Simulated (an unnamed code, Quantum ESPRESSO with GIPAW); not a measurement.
# From a model of CaAl₆P₈O₃₀ glass to its ³¹P spectrum

Aluminophosphate glass of composition CaAl₆P₈O₃₀, as a cell of 45 atoms that classical molecular dynamics quenched from the melt and PBE relaxed. GIPAW shieldings (PBE, Quantum ESPRESSO) of its 8 P atoms became shifts by a line fitted to 6 measured values of crystals (zero: 85 % H₃PO₄ in water), with a scatter of 0.9 ppm. The spectrum is drawn for fast spinning at 9.4 T, each atom's line broadened by 4 ppm. The legend counts the atoms of each kind, Qⁿ having n bridging oxygens.

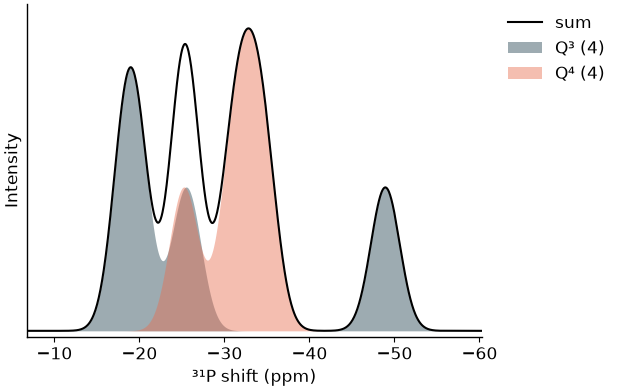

On average the isotropic shift is −28.1 ppm for Q³ and −30.9 ppm for Q⁴. Each atom has its own shift. A real glass has so many that they merge into a smooth band; with 8 atoms single humps mean little. Real glasses cool far more slowly; the model shows how kinds of atom differ, and its counts of them shouldn't be taken over.

Unless a measurement is named, the values are calculated.

Measured cost of this study's runs, whether or not they are used above (PBE, CaAl6P8O30, 45 atoms), on shared hosts:

| program | run | k-mesh | cutoff | hardware | wall time |
| --- | --- | --- | --- | --- | --- |
| unnamed code | cell relaxation | 2×2×2 | 420 eV | 4 threads of Arm Neoverse V2 | 4.1 min |
| unnamed code | SCF and fields at the nuclei | 2×2×2 | 420 eV | 4 threads of Arm Neoverse V2 | 29 s |

Each time is that of one step. Some steps read the files of earlier runs, which need not all be listed here.

[This study's Quantum ESPRESSO runs used a patched development version (8.0dev).]
